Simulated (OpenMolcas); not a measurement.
**Multiconfigurational calculation, with input and output: Ce³⁺ complex**

Ce³⁺ with 6 ligands (F; octahedron, 2.4 Å), neutralised by 6 outer point charges of +0.5 e, whose field is part of the energies. Computed at this level: state-averaged CASSCF, active space 1 electron in the shell 4f, basis ANO-RCC-VDZP on the metal and ANO-RCC-VDZP on the ligands, DKH2 scalar Hamiltonian, spin-orbit coupling by RASSI with atomic mean-field integrals (OpenMolcas).

### Input
```
&GATEWAY
Coord
7

Ce 0.0 0.0 0.0
F 2.400000 0.000000 0.000000
F 0.000000 2.400000 0.000000
F -2.400000 0.000000 0.000000
F 0.000000 -2.400000 0.000000
F 0.000000 0.000000 2.400000
F 0.000000 0.000000 -2.400000
Basis=Ce.ANO-RCC-VDZP,F.ANO-RCC-VDZP
Group=XYZ
NoMove
AngMom=0.0 0.0 0.0
AMFI
RICD
XField
3 Angstrom 0
5.200000 0.000000 0.000000 0.500000
0.000000 5.200000 0.000000 0.500000
0.000000 0.000000 5.200000 0.500000
&SEWARD
&RASSCF
FileOrb=start.orb
Symmetry=2
Spin=2
nActEl=1 0 0
Inactive=30 27
Ras2=0 7
CIRoot=7 7 1
SDav=7
CIMx=300
Iter=150 100
PrWF=0.3
OrbListing=Nothing
MaxOrb=0
LevShft=1.0
>>> COPY $Project.JobIph JOB001
&RASSI
NrOfJobIphs=1 7
1 2 3 4 5 6 7
IphNames
JOB001
EJob
SpinOrbit
DIPRint=1.0
SOCoupling=1000.0
Subsets=2
Property=9
'ANGMOM' 1 'ANGMOM' 2 'ANGMOM' 3 'MLTPL  1' 1 'MLTPL  1' 2 'MLTPL  1' 3
'AMFI' 1 'AMFI' 2 'AMFI' 3
SOProperty=3
'ANGMOM' 1 'ANGMOM' 2 'ANGMOM' 3
```

The file start.orb holds starting orbitals from an earlier step. A driver script formed the levels outside the program, from RASSI's spin-orbit matrix and the active-space energies, averaged over the components of each term or state.

Run as:
```bash
OMP_NUM_THREADS=1 MOLCAS_MEM=2457 MOLCAS_PROJECT=a pymolcas a.inp > a.log  # once for each step of the input, in one work folder
```

### Log (extracts)
```
--- SEWARD ---
Basis set label: CE.ANO-RCC...7S6P4D2F1G.

      Electronic valence basis set:
      ------------------
      Associated Effective Charge  58.000000 au
      Associated Actual Charge     58.000000 au
      Nuclear Model: Point charge

      Shell  nPrim  nBasis  Cartesian Spherical Contaminant
         s      25       7        X
         p      22       6        X
         d      15       4                 X
         f      11       2                 X
         g       4       1                 X
                  Relativistic Douglas-Kroll-Hess integrals:
                    - DKH order of Hamiltonian: 2
                    - DKH order of Properties : 0
                  Atomic mean-field integrals
--- RASSCF ---
Wave function specifications:
      -----------------------------

      Number of closed shell electrons         114
      Number of electrons in active shells       1
      Max number of holes in RAS1 space          0
      Max nr of electrons in RAS3 space          0
      Number of inactive orbitals               57
      Number of active orbitals                  7
      Number of secondary orbitals              88
      Spin quantum number                      0.5
      State symmetry                             2
Orbital specifications:
      -----------------------

      Symmetry species                           1   2
                                                ag  au
      Frozen orbitals                            0   0
      Inactive orbitals                         30  27
      Active orbitals                            0   7
      RAS1 orbitals                              0   0
      RAS2 orbitals                              0   7
      RAS3 orbitals                              0   0
      Secondary orbitals                        48  40
      Deleted orbitals                           0   0
      Number of basis functions                 78  74
      Number of CSFs                             7
      Number of root(s) required                 7
      Iter CI   SX   CI       RASSCF       Energy    max ROT     max BLB   max BLB  Level Ln srch  Step   QN
          iter iter root      energy       change     param      element    value   shift minimum  type update
 Nr of preliminary CI iterations:   1
      Total energies have been shifted. Add                -9000.00 au
        1   1    9    0  -451.04725304    0.00E+00  -5.79E-02   25  67 2 -3.38E-01*  0.89   0.00    SX    NO
        2   1    9    0  -451.78651673   -7.39E-01*  3.00E-02   30  33 1  1.14E-01*  0.99   0.00    SX    NO
        3   1    9    0  -451.84144457   -5.49E-02* -1.57E-02   30  33 1  6.05E-02*  1.04   0.00    SX    NO
        4   1    8    0  -451.85367553   -1.22E-02* -9.65E-03   30  33 1  3.75E-02*  1.05   0.00    SX    NO
        5   1    8    0  -451.85795180   -4.28E-03* -1.34E-02   30  33 1  2.31E-02*  1.06   2.50    LS   YES
        6   1    8    0  -451.86041317   -2.46E-03* -1.91E-03   27  70 1 -5.05E-03*  1.07   1.09    QN   YES
        7   1    7    0  -451.86062983   -2.17E-04*  1.40E-03   24  66 2 -3.21E-03*  1.07   1.74    LS   YES
        8   1    7    0  -451.86067782   -4.80E-05* -7.05E-04   14  48 2 -1.89E-03*  1.07   1.01    QN   YES
        9   1    7    0  -451.86070095   -2.31E-05*  4.15E-04   15  42 2 -8.27E-04*  1.06   1.42    QN   YES
       10   1    6    0  -451.86070666   -5.71E-06* -3.07E-04   15  42 2 -4.25E-04*  1.06   1.41    QN   YES
       11   1    6    0  -451.86070841   -1.75E-06* -1.58E-04   14  48 2  2.32E-04*  1.06   1.44    QN   YES
       12   1    5    0  -451.86070887   -4.59E-07* -3.74E-05   10  42 2  8.48E-05   1.06   1.28    QN   YES
       13   1    5    0  -451.86070894   -7.24E-08*  1.98E-05   12  47 2  3.54E-05   1.06   1.28    QN   YES
       14   1    4    0  -451.86070895   -1.28E-08* -5.85E-06   12  31 2 -1.49E-05   1.06   1.27    QN   YES
       15   1    4    0  -451.86070896   -2.62E-09   3.12E-06   12  31 2 -7.14E-06   1.06   1.13    QN   YES
      Convergence after 15 iterations
       16   1    4    0  -451.86070896   -7.04E-10   3.12E-06   12  31 2 -2.91E-06   1.06   1.13    QN   YES
      Natural orbitals and occupation numbers for root  1
      sym 2:   0.000000   1.000000   0.000000  -0.000000   0.000000   0.000000   0.000000
      Natural orbitals and occupation numbers for root  2
      sym 2:   0.000000  -0.000000   0.000000   0.000000  -0.000000   1.000000  -0.000000
      Natural orbitals and occupation numbers for root  3
      sym 2:   1.000000   0.000000   0.000000  -0.000000  -0.000000   0.000000   0.000000
::    RASSCF root number  1 Total energy:  -9451.86454280
::    RASSCF root number  2 Total energy:  -9451.86219511
::    RASSCF root number  3 Total energy:  -9451.86219511
::    RASSCF root number  4 Total energy:  -9451.86219511
::    RASSCF root number  5 Total energy:  -9451.85794486
::    RASSCF root number  6 Total energy:  -9451.85794486
::    RASSCF root number  7 Total energy:  -9451.85794486
--- RASSI ---
SPIN-FREE ENERGIES:
  (Shifted by EMIN (a.u.) =      -9451.8645428006)

 SF State       Relative EMIN(au)   Rel lowest level(eV)    D:o, cm**(-1)

     1             0.0000000000        0.0000000000              0.0000
     2             0.0023476941        0.0638840112            515.2593
     3             0.0023476941        0.0638840112            515.2593
     4             0.0023476941        0.0638840112            515.2593
     5             0.0065979407        0.1795391135           1448.0806
     6             0.0065979407        0.1795391135           1448.0806
     7             0.0065979407        0.1795391135           1448.0806
     Dipole printing threshold changed to   1.00000000E+00
Eigenvalues of complex Hamiltonian:
   -----------------------------------
  (Shifted by EMIN (a.u.) =      -9451.8645428006)

 SO State       Relative EMIN(au)   Rel lowest level(eV)    D:o, cm**(-1)

     1            -0.0049626734        0.0000000000              0.0000
     2            -0.0049626734        0.0000000000              0.0000
     3            -0.0015378313        0.0931946992            751.6659
     4            -0.0015378313        0.0931946992            751.6659
     5            -0.0015378313        0.0931947002            751.6659
     6            -0.0015378313        0.0931947002            751.6659
     7             0.0057638188        0.2918827205           2354.1929
     8             0.0057638188        0.2918827205           2354.1929
     9             0.0089517922        0.3786318965           3053.8722
    10             0.0089517922        0.3786318974           3053.8722
    11             0.0089517922        0.3786318965           3053.8722
    12             0.0089517922        0.3786318974           3053.8722
    13             0.0112078373        0.4400220102           3549.0169
    14             0.0112078373        0.4400220102           3549.0169
Weights of the five most important spin-orbit-free states for each spin-orbit state.

 SO State  Total energy (au)           Spin-free states, spin, and weights
 -------------------------------------------------------------------------------------------------------
    1        -0.004963       1 0.5  0.5373    2 0.5  0.1542    3 0.5  0.1542    4 0.5  0.1542    7 0.5  0.0000
    2        -0.004963       1 0.5  0.5373    2 0.5  0.1542    3 0.5  0.1542    4 0.5  0.1542    7 0.5  0.0000
    3        -0.001538       5 0.5  0.2918    4 0.5  0.2839    3 0.5  0.2423    6 0.5  0.1067    7 0.5  0.0456
    4        -0.001538       5 0.5  0.2919    4 0.5  0.2832    3 0.5  0.2438    6 0.5  0.1064    7 0.5  0.0458
    5        -0.001538       2 0.5  0.3418    7 0.5  0.2503    6 0.5  0.1897    3 0.5  0.1267    4 0.5  0.0874
    6        -0.001538       2 0.5  0.3409    7 0.5  0.2505    6 0.5  0.1894    3 0.5  0.1283    4 0.5  0.0867
    7         0.005764       1 0.5  0.4627    4 0.5  0.1791    3 0.5  0.1791    2 0.5  0.1791    6 0.5  0.0000
    8         0.005764       1 0.5  0.4627    4 0.5  0.1791    3 0.5  0.1791    2 0.5  0.1791    6 0.5  0.0000
    9         0.008952       7 0.5  0.3200    2 0.5  0.2708    6 0.5  0.2281    3 0.5  0.1056    4 0.5  0.0677
   10         0.008952       5 0.5  0.3628    4 0.5  0.2284    3 0.5  0.1905    6 0.5  0.1425    7 0.5  0.0506
   11         0.008952       7 0.5  0.3200    2 0.5  0.2708    6 0.5  0.2281    3 0.5  0.1056    4 0.5  0.0677
   12         0.008952       5 0.5  0.3628    4 0.5  0.2284    3 0.5  0.1905    6 0.5  0.1425    7 0.5  0.0506
```

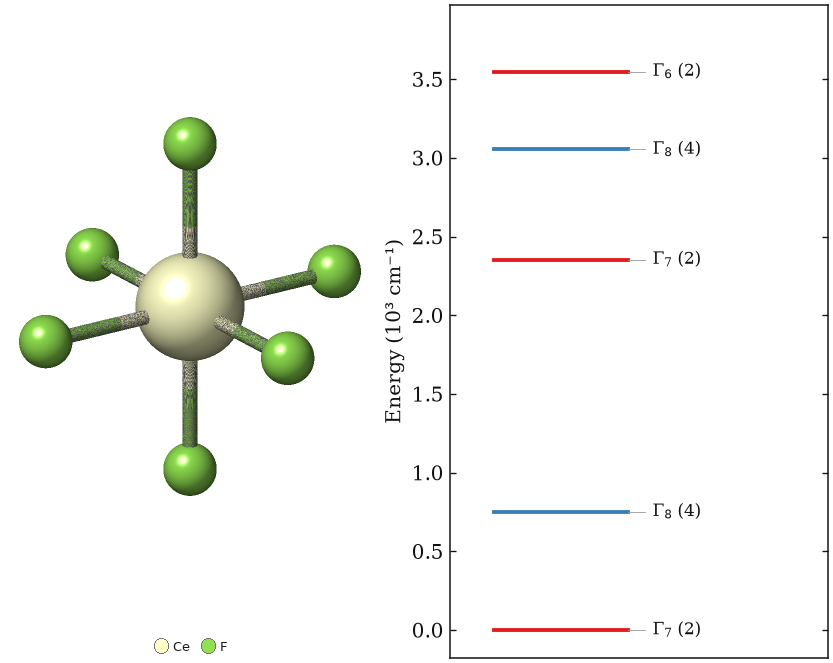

Figure 1. Ce³⁺ (4f) with 6 ligands, F⁻, at 2.4 Å (arrangement: octahedron, Oh), neutralised by outer point charges of +0.5 e, and its levels. Labels give the representation in O, Td, D4 or D3 as the site allows (double group for half-integer spin) where it could be assigned and, in brackets, the degeneracy; spin-free states, where drawn, share the zero of the spin-orbit levels. The ground level is Γ₇, a Kramers doublet, 100 % from states of spin multiplicity 2, effective J = 2.52, with |mJ| = 3/2 the largest share (83 %). Its principal g values are 1.22, 1.22 and 1.22, isotropic. The next level lies at 752 cm⁻¹ (Γ₈). The lowest J multiplet spreads over 752 cm⁻¹. The active orbitals hold 99 to 100 % metal character (Löwdin), and the Mulliken charge of the metal is +2.37.

### Key numbers

| quantity | value |
| --- | --- |
| outcome | converged |
| energy of the lowest spin-free term | −9451.86454 hartree |
| energy of the lowest spin-orbit level | −9451.86951 hartree |
| largest spread among components of a term | 0.0 cm⁻¹ |
| hardware | 1 thread of Arm Neoverse V2, 24 GiB of memory available, shared host |
| wall time | 11 s |
| peak memory | 0.6 GiB |

### Notes

Caveats: distances are set from ionic radii, not optimised.
